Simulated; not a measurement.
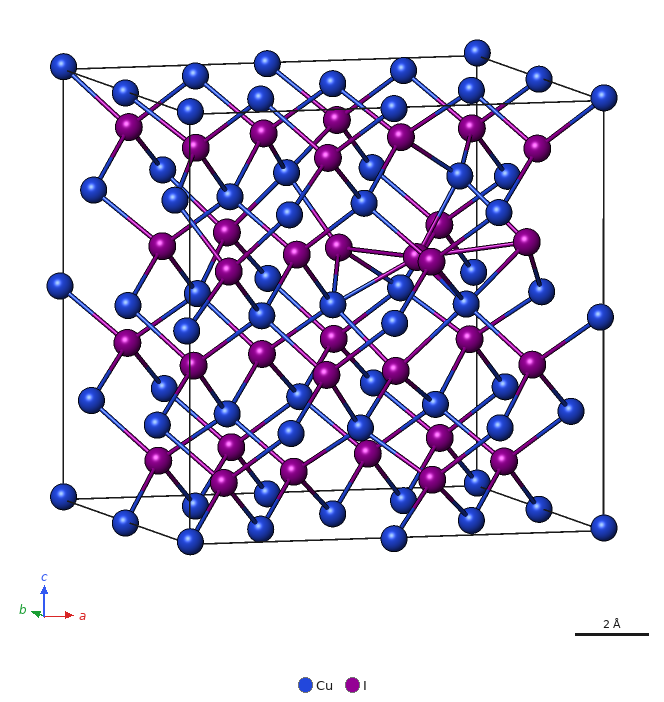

*The structure as given in the input (ball-and-stick view of the cell of the calculation, seen slightly off an axis).*

**Run report: Cu32I33 (charge +1), single-point calculation (part 1 of 2)**

Cu32I33 (defect cell, 65 atoms in the cell, total charge +1), computed with DFT, r2SCAN, PAW, plane waves.

Input
```yaml
crystal:
  lattice:
    - [11.881670, 0.000000, 0.000000]
    - [0.000000, 11.881670, 0.000000]
    - [0.000000, 0.000000, 11.881670]
  atoms:
    - { symbol: Cu, position: [0.999276, 0.994025, 0.006762] }
    - { symbol: Cu, position: [0.993834, 0.004527, 0.495976] }
    - { symbol: Cu, position: [0.997506, 0.500513, 0.997294] }
    - { symbol: Cu, position: [0.003161, 0.498376, 0.503212] }
    - { symbol: Cu, position: [0.493264, 0.999017, 0.997456] }
    - { symbol: Cu, position: [0.498417, 0.010603, 0.496897] }
    - { symbol: Cu, position: [0.499967, 0.504837, 0.002313] }
    - { symbol: Cu, position: [0.500674, 0.505979, 0.488259], spin: 0.5 }
    - { symbol: Cu, position: [0.246526, 0.245441, 0.001853] }
    - { symbol: Cu, position: [0.251978, 0.255069, 0.496834] }
    - { symbol: Cu, position: [0.243229, 0.749897, 0.002923] }
    - { symbol: Cu, position: [0.249363, 0.754408, 0.496233] }
    - { symbol: Cu, position: [0.756029, 0.246451, 0.005577] }
    - { symbol: Cu, position: [0.751215, 0.271414, 0.506320] }
    - { symbol: Cu, position: [0.747060, 0.752565, 0.999163] }
    - { symbol: Cu, position: [0.744026, 0.765842, 0.492706], spin: 0.5 }
    - { symbol: Cu, position: [0.243915, 0.997836, 0.250188] }
    - { symbol: Cu, position: [0.242211, 0.004511, 0.757981] }
    - { symbol: Cu, position: [0.243948, 0.501655, 0.243321] }
    - { symbol: Cu, position: [0.251500, 0.504152, 0.747555] }
    - { symbol: Cu, position: [0.752445, 0.008115, 0.246046] }
    - { symbol: Cu, position: [0.748712, 0.005429, 0.746920] }
    - { symbol: Cu, position: [0.747412, 0.501958, 0.249118] }
    - { symbol: Cu, position: [0.792090, 0.455794, 0.783617] }
    - { symbol: Cu, position: [0.998591, 0.252245, 0.250920] }
    - { symbol: Cu, position: [0.032042, 0.221634, 0.776009] }
    - { symbol: Cu, position: [0.990147, 0.744202, 0.257040] }
    - { symbol: Cu, position: [0.997946, 0.752059, 0.745283] }
    - { symbol: Cu, position: [0.486102, 0.240575, 0.229827] }
    - { symbol: Cu, position: [0.499622, 0.255445, 0.750422] }
    - { symbol: Cu, position: [0.497025, 0.755536, 0.248481] }
    - { symbol: Cu, position: [0.472569, 0.779579, 0.767624] }
    - { symbol: I, position: [0.120330, 0.124648, 0.126058] }
    - { symbol: I, position: [0.130907, 0.120437, 0.617539] }
    - { symbol: I, position: [0.115928, 0.627148, 0.125352] }
    - { symbol: I, position: [0.125968, 0.628661, 0.623582] }
    - { symbol: I, position: [0.622684, 0.120370, 0.117766] }
    - { symbol: I, position: [0.624518, 0.131499, 0.623402] }
    - { symbol: I, position: [0.623146, 0.629803, 0.125046] }
    - { symbol: I, position: [0.571360, 0.689196, 0.599797], spin: 0.5 }
    - { symbol: I, position: [0.367209, 0.378815, 0.117667] }
    - { symbol: I, position: [0.374568, 0.379083, 0.622065] }
    - { symbol: I, position: [0.368714, 0.876400, 0.122625] }
    - { symbol: I, position: [0.362671, 0.891596, 0.620484] }
    - { symbol: I, position: [0.875238, 0.377475, 0.125337] }
    - { symbol: I, position: [0.920332, 0.345530, 0.637317] }
    - { symbol: I, position: [0.871409, 0.872263, 0.128487] }
    - { symbol: I, position: [0.872287, 0.878635, 0.623026] }
    - { symbol: I, position: [0.368788, 0.126325, 0.368997] }
    - { symbol: I, position: [0.373048, 0.128119, 0.873236] }
    - { symbol: I, position: [0.366721, 0.627748, 0.365352] }
    - { symbol: I, position: [0.370684, 0.627908, 0.878057] }
    - { symbol: I, position: [0.868717, 0.133579, 0.376140] }
    - { symbol: I, position: [0.876246, 0.118547, 0.879857] }
    - { symbol: I, position: [0.866678, 0.621779, 0.384456] }
    - { symbol: I, position: [0.874070, 0.627927, 0.873705] }
    - { symbol: I, position: [0.124551, 0.377069, 0.372150] }
    - { symbol: I, position: [0.130653, 0.379422, 0.878187] }
    - { symbol: I, position: [0.116972, 0.874813, 0.373358] }
    - { symbol: I, position: [0.120109, 0.873567, 0.875161] }
    - { symbol: I, position: [0.610109, 0.366809, 0.345502] }
    - { symbol: I, position: [0.623059, 0.368060, 0.888400] }
    - { symbol: I, position: [0.619895, 0.888275, 0.365232] }
    - { symbol: I, position: [0.625274, 0.880846, 0.874723] }
    - { symbol: I, position: [0.691396, 0.466228, 0.597234], spin: 0.5 }
  symmetry: { detect: false }
kpoints:
  mp_grid: { grid: [1, 1, 1], shift: [0.25, 0.25, 0.25] }
hamiltonian:
  xc: r2scan
total_charge: 1
magnetization:
  spin_polarized: true
scf:
  occupations: { method: fermi_dirac, width: 0.01 }
output:
  forces: true
  eigenvalues: true
  populations: true
  charged_corrections: { epsilon: 6.5 }
  eigenstates: { kpoints: [[0.25, 0.25, 0.25]], e_range: [-6.0, 6.0], localisation: true }
```

Launch command:
```bash
dft run in.yaml --threads 11 --pin off --max-ram 154850MiB --runs-dir r --events-out ev --progress --plain --backend cuda --devices 0, --max-vram 75GiB
```

Log
```
Pseudopotentials: kind: paw
Functional definition: r2SCAN
  parameter k0 = 0.174
  parameter k1 = 0.065
  parameter a1 = 4.9479
  exchange = r2scan_x(k0 = k0, k1 = k1, a1 = a1)
  correlation = r2scan_c
Crystal: 65 atoms, lattice volume = 1677.384 Å³
Basis set: ecut = 500 eV, 42691 PW (Γ), exchange–correlation on 360×360×360 points (64 copies of the dense FFT grid, shifted against one another)
Bands: 702, of which v1, the nominal top of the filled ones, is band 584 counted from 1 (583 counted from 0)
Symmetry: 1 space group operations
k-points: 1
Non-local potential: Cu, projectors of the file, l = 0: 3, l = 1: 2, l = 2: 3, l = 3: 1
Non-local potential: I, projectors of the file, l = 0: 2, l = 1: 2, l = 2: 2, l = 3: 2
PAW form: soft (Blöchl's): semilocal exchange-correlation on the pseudo side does not see the compensation charge
PAW frozen core: Cu, regenerated for the run's functional (the file was generated under x = pbe(κ = 0.804, μ = 0.2195149727645171), c = pbe(β = 0.06672455060314922))
PAW frozen core: I, regenerated for the run's functional (the file was generated under x = pbe(κ = 0.804, μ = 0.2195149727645171), c = pbe(β = 0.06672455060314922))
PAW one-centre angular grid: Cu, 590 points (default); XC on 160 Gauss nodes
PAW one-centre angular grid: I, 590 points (default); XC on 160 Gauss nodes
Initial density: superposition of atomic densities (chi_scale 0.1, normalization cell, long waves kept (reshape's long-wave potential 0.09 eV rms))
Starting moments: Σ|m| = 2 μB on 4 of 65 sites
Initial wavefunctions: pseudopotential atomic-orbital guess
Functional: x = r2scan, c = r2scan; τ floored in thin density (d = 2e-4 eV/Å³)
iter 1 solved again at ethr=1.12e-3 eV; its pass at ethr=3.10e-3 eV (dr2=1.31e1 eV) is discarded
SCF iter   1: F=—  HF=-460643.882426 eV  |F-HF|=—  |Δ(HF+E_count)|=         —  Δρ=1.56e-2 (↑1.56e-2 ↓1.44e-2)  dr2=1.33e1  dr2_τ=1.91e-2  dr2_m=1.18e0  M=0.000 μB ∫|m|=0.327 μB  β_m=0.30  ethr=1.12e-3  ⟨swp⟩=3.0  Hψ=7214  notcnv=0
preconditioner: auto → Resta (q_TF=auto, 2.569 Å⁻¹)  ε∞=6.0  [insulator: Δε(μ)=0.800 eV  Ē_g=9.740 eV  σ=0.010 eV  W_gap=1.00  n_scr=460 (ndim 8)  ℏωp=21.9 eV  f_vac=0.121  D(μ)=0.00/eV (n_scr^D=0)  ε∞_Penn≈6.0]
spin=Collinear: Resta preconditioning applied to the charge; magnetization (m = ρ↑ − ρ↓) channel mixes plain (no charge-response kernel on spin).
SCF iter   2: F=—  HF=-460642.687657 eV  |F-HF|=—  |Δ(HF+E_count)|=    1.19e0  Δρ=1.16e-2 (↑1.16e-2 ↓1.02e-2)  dr2=5.88e0  dr2_τ=1.41e-2  dr2_m=6.20e-1  M=0.000 μB ∫|m|=0.271 μB  β_m=0.30  ethr=1.12e-3  ⟨swp⟩=6.0  Hψ=1719  notcnv=0  defer=2  κ⁻¹=1.0e0(r=1)
SCF iter   3: F=—  HF=-460642.147206 eV  |F-HF|=—  |Δ(HF+E_count)|=   5.40e-1  Δρ=6.73e-3 (↑6.73e-3 ↓5.94e-3)  dr2=1.30e0  dr2_τ=5.31e-3  dr2_m=3.27e-1  M=0.000 μB ∫|m|=0.227 μB  β_m=0.30  ethr=5.03e-4  ⟨swp⟩=3.0  Hψ=2536  notcnv=0  defer=228  κ⁻¹=2.0e-1(r=2)
SCF iter   4: F=—  HF=-460642.307377 eV  |F-HF|=—  |Δ(HF+E_count)|=   1.60e-1  Δρ=3.84e-3 (↑3.83e-3 ↓3.84e-3)  dr2=1.94e-1  dr2_τ=1.62e-3  dr2_m=1.74e-1  M=0.000 μB ∫|m|=0.196 μB  β_m=0.30  ethr=1.11e-4  ⟨swp⟩=6.0  Hψ=2112  notcnv=0  defer=228  κ⁻¹=4.5e-3(r=3)
SCF iter   5: F=—  HF=-460642.331452 eV  |F-HF|=—  |Δ(HF+E_count)|=   2.41e-2  Δρ=2.78e-3 (↑2.78e-3 ↓2.35e-3)  dr2=3.55e-2  dr2_τ=6.39e-4  dr2_m=9.41e-2  M=0.000 μB ∫|m|=0.162 μB  β_m=0.30  ethr=1.66e-5  ⟨swp⟩=5.0  Hψ=2555  notcnv=0  defer=225  κ⁻¹=4.0e-3(r=4)
SCF iter   6: F=—  HF=-460642.351228 eV  |F-HF|=—  |Δ(HF+E_count)|=   1.98e-2  Δρ=1.95e-3 (↑1.83e-3 ↓1.95e-3)  dr2=7.83e-3  dr2_τ=3.16e-4  dr2_m=5.25e-2  M=0.000 μB ∫|m|=0.131 μB  β_m=0.30  ethr=3.04e-6  ⟨swp⟩=2.0  Hψ=2323  notcnv=0  defer=225  κ⁻¹=7.2e-4(r=5)
SCF iter   7: F=—  HF=-460642.361837 eV  |F-HF|=—  |Δ(HF+E_count)|=   1.06e-2  Δρ=1.43e-3 (↑1.38e-3 ↓1.43e-3)  dr2=4.73e-3  dr2_τ=1.67e-4  dr2_m=2.92e-2  M=0.000 μB ∫|m|=0.109 μB  β_m=0.30  ethr=6.70e-7  ⟨swp⟩=2.0  Hψ=2154  notcnv=0  defer=225
Mixer restart at iter 7: flushing history
spin-set hold released at iteration 7 (site moments contracting): the magnetisation degrees of freedom join the quasi-Newton model from the next iteration; the mixer history was flushed
SCF iter   8: F=—  HF=-460642.351981 eV  |F-HF|=—  |Δ(HF+E_count)|=   9.86e-3  Δρ=1.10e-3 (↑1.02e-3 ↓1.10e-3)  dr2=3.36e-3  dr2_τ=9.80e-5  dr2_m=1.64e-2  M=0.000 μB ∫|m|=0.091 μB  β_m=0.30  ethr=4.05e-7  ⟨swp⟩=2.0  Hψ=1891  notcnv=0  defer=225  κ⁻¹=1.0e0(r=1)
SCF iter   9: F=—  HF=-460642.363853 eV  |F-HF|=—  |Δ(HF+E_count)|=   1.19e-2  Δρ=2.13e-4 (↑2.13e-4 ↓1.16e-4)  dr2=1.18e-3  dr2_τ=3.82e-6  dr2_m=2.31e-4  M=0.000 μB ∫|m|=0.038 μB  β_m=0.30  ethr=2.88e-7  ⟨swp⟩=2.0  Hψ=2357  notcnv=0  defer=225  κ⁻¹=1.9e-2(r=2)
SCF iter  10: F=—  HF=-460642.357390 eV  |F-HF|=—  |Δ(HF+E_count)|=   6.46e-3  Δρ=1.11e-4 (↑1.07e-4 ↓1.11e-4)  dr2=5.25e-4  dr2_τ=1.39e-6  dr2_m=1.16e-4  M=0.000 μB ∫|m|=0.030 μB  β_m=0.30  ethr=1.01e-7  ⟨swp⟩=2.0  Hψ=2346  notcnv=0  defer=225  κ⁻¹=3.6e-3(r=3)
SCF iter  11: F=—  HF=-460642.357246 eV  |F-HF|=—  |Δ(HF+E_count)|=   1.44e-4  Δρ=5.11e-5 (↑4.67e-5 ↓5.11e-5)  dr2=9.43e-5  dr2_τ=2.60e-7  dr2_m=1.99e-5  M=0.000 μB ∫|m|=0.016 μB  β_m=0.30  ethr=4.50e-8  ⟨swp⟩=2.0  Hψ=2315  notcnv=0  defer=225  κ⁻¹=1.6e-4(r=4)
SCF iter  12: F=—  HF=-460642.366931 eV  |F-HF|=—  |Δ(HF+E_count)|=   9.69e-3  Δρ=3.59e-5 (↑3.19e-5 ↓3.59e-5)  dr2=4.25e-5  dr2_τ=1.15e-7  dr2_m=3.26e-6  M=0.000 μB ∫|m|=0.008 μB  β_m=0.30  ethr=8.08e-9  ⟨swp⟩=2.0  Hψ=2572  notcnv=0  defer=225  κ⁻¹=1.4e-4(r=5)
SCF iter  13: F=—  HF=-460642.366942 eV  |F-HF|=—  |Δ(HF+E_count)|=   1.04e-5  Δρ=2.10e-5 (↑1.92e-5 ↓2.10e-5)  dr2=1.72e-5  dr2_τ=4.91e-8  dr2_m=1.26e-6  M=0.000 μB ∫|m|=0.005 μB  β_m=0.30  ethr=3.64e-9  ⟨swp⟩=2.0  Hψ=2071  notcnv=0  defer=225  κ⁻¹=3.5e-5(r=6)
SCF iter  14: F=—  HF=-460642.366943 eV  |F-HF|=—  |Δ(HF+E_count)|=   6.90e-7  Δρ=7.65e-6 (↑5.96e-6 ↓7.65e-6)  dr2=1.84e-6  dr2_τ=1.08e-8  dr2_m=3.00e-7  M=-0.000 μB ∫|m|=0.002 μB  β_m=0.30  ethr=1.48e-9  ⟨swp⟩=2.5  Hψ=1760  notcnv=0  defer=225  κ⁻¹=2.2e-5(r=7)
SCF iter  15: F=—  HF=-460642.366942 eV  |F-HF|=—  |Δ(HF+E_count)|=   2.16e-7  Δρ=4.53e-6 (↑4.53e-6 ↓4.27e-6)  dr2=5.06e-7  dr2_τ=1.92e-9  dr2_m=1.40e-7  M=-0.000 μB ∫|m|=0.001 μB  β_m=0.30  ethr=1.58e-10  ⟨swp⟩=2.0  Hψ=2313  notcnv=0  defer=225  κ⁻¹=7.3e-6(r=8)
SCF iter  16: F=—  HF=-460642.366943 eV  |F-HF|=—  |Δ(HF+E_count)|=   6.05e-7  Δρ=3.81e-6 (↑3.81e-6 ↓3.59e-6)  dr2=4.00e-7  dr2_τ=1.08e-9  dr2_m=4.22e-8  M=-0.000 μB ∫|m|=0.001 μB  β_m=0.30  ethr=4.33e-11  ⟨swp⟩=2.0  Hψ=2347  notcnv=0  defer=225  κ⁻¹=7.1e-6(r=8)
SCF iter  17: F=—  HF=-460642.366943 eV  |F-HF|=—  |Δ(HF+E_count)|=   3.87e-7  Δρ=1.80e-6 (↑1.80e-6 ↓1.76e-6)  dr2=1.13e-7  dr2_τ=2.48e-10  dr2_m=1.26e-8  M=-0.000 μB ∫|m|=0.000 μB  β_m=0.30  ethr=3.43e-11  ⟨swp⟩=2.0  Hψ=2340  notcnv=0  defer=225  κ⁻¹=3.6e-5(r=8)
SCF iter  18: F=—  HF=-460642.366943 eV  |F-HF|=—  |Δ(HF+E_count)|=   1.56e-8  Δρ=9.37e-7 (↑9.37e-7 ↓8.36e-7)  dr2=2.26e-8  dr2_τ=1.09e-10  dr2_m=8.55e-9  M=-0.000 μB ∫|m|=0.000 μB  β_m=0.30  ethr=8.56e-12  ⟨swp⟩=12.0  Hψ=7175  notcnv=0  κ⁻¹=2.3e-5(r=8)
SCF iter  19: F=—  HF=-460642.366943 eV  |F-HF|=—  |Δ(HF+E_count)|=   1.64e-8  Δρ=5.71e-7 (↑5.71e-7 ↓4.31e-7)  dr2=8.78e-9  dr2_τ=3.80e-11  dr2_m=1.89e-9  M=-0.000 μB ∫|m|=0.000 μB  β_m=0.30  ethr=1.93e-12  ⟨swp⟩=3.0  Hψ=3158  notcnv=0  κ⁻¹=1.1e-4(r=8)
SCF iter  20: F=-460642.366943 eV  HF=-460642.366943 eV  |F-HF|=4.54e-9  |Δ(HF+E_count)|=  6.98e-10  Δρ=4.06e-7 (↑4.06e-7 ↓3.58e-7)  dr2=4.33e-9  dr2_τ=1.70e-11  dr2_m=7.17e-10  M=-0.000 μB ∫|m|=0.000 μB  ethr=1.00e-12  ⟨swp⟩=3.0  Hψ=2998  notcnv=0
SCF 1 converged in 20 iterations: F = -460642.366943 eV  dr2 = 4.33e-9
  greatest PAW one-centre occupation: 1.000 electrons in one spin orbital (limit 2), on the Cu atom at site 29 (counted from 0), in its partial waves of l = 0
```

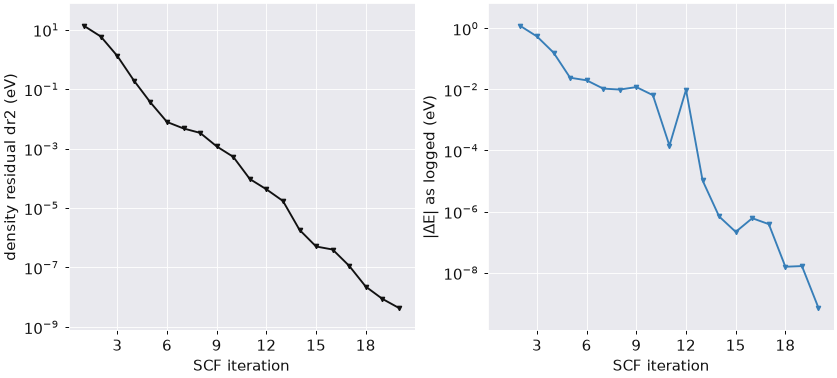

*Convergence of the self-consistent field: density residual dr2 and size of the energy change against the SCF iteration.*

The residual falls at every step.

```
WARN: the starting moments were not kept: the SCF closed with an absolute magnetisation of 1.0e-4 μB, where they sum to 2 μB in size (4 sites). That is at most 0.1 of that sum. Measured as dr2_m measures the in/out step, that magnetisation stands 8.4e-10 eV from none, at or under the dr2_threshold of 1.0e-7 eV: it is no larger than a step whose dr2_m would equal this threshold. The system may hold
this state was not tested for a lower state beside it, because the mixer in use, unlike msr1, does not test its closes by its own steps (another_mixer; see scf.mixing.algorithm and scf.lower_state_search)
NSCF: frozen V_eff on 1 k-points
SCF converged after 20 iterations
Magnetization: -0.0000 μB (584.0000 up, 584.0000 down)
Absolute magnetization: 0.0001 μB (∫|ρ↑−ρ↓|, with the PAW one-centre terms)
Spin contamination: 0.0000 ħ² per cell (⟨S²⟩ above its minimum at these occupations)
Per-site moments (μB) at R_I (Å): [(1.8890940089370008e-7, 1.050593296789316), (1.0302050825946882e-7, 1.0588082384522186), (4.978176262688554e-7, 1.056419907722804), (5.14313618868492e-7, 1.057393049158902), (5.404654823671479e-7, 1.0506231172450822), (8.885758308602359e-8, 1.0571220212791623), (2.3045992495465598e-7, 1.0495064467111255), (6.652926750921146e-6, 1.0724225312602984), (-9.7236773547
Free energy (F): -460642.366943 eV
Harris-Foulkes:  -460642.366943 eV  (|F-HF|=4.54e-9)
Internal energy: -460642.366943 eV  (E = F + TS)
E sigma→0 (E₀):  -460642.366943 eV
Fermi energy:    9.170083 eV
```

The r2SCAN single point behind this (65 atoms in its input) took 15 s of wall time on one NVIDIA H100 GPU, with 11 threads of AMD EPYC 7R13. The host was shared, and the program was a development build.
